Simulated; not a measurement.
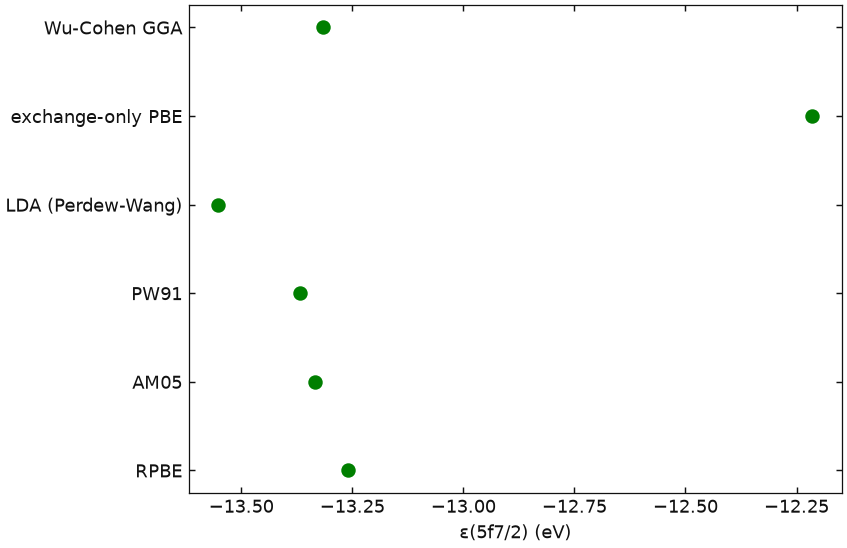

The thorium ion Th²⁺ in the configuration [Rn] 5f1 6d1 (open shells shared over both j by 2j + 1). All runs are Dirac and spherical, computed with the in-house radial solver. The plot shows the eigenvalue (eV) of the 5f7/2 orbital by 6 methods.

Q: Rank the methods.

A: The deepest is LDA (Perdew-Wang) (−13.55) and the shallowest exchange-only PBE (−12.21), a spread of 1.34 eV. In order (eV): LDA (Perdew-Wang) (−13.55), PW91 (−13.37), AM05 (−13.33), Wu-Cohen GGA (−13.32), RPBE (−13.26), exchange-only PBE (−12.21).

Timing: 6 timed runs behind this took 0.27 to 0.29 s of wall time each (median 0.28 s), on one thread (processor not recorded).
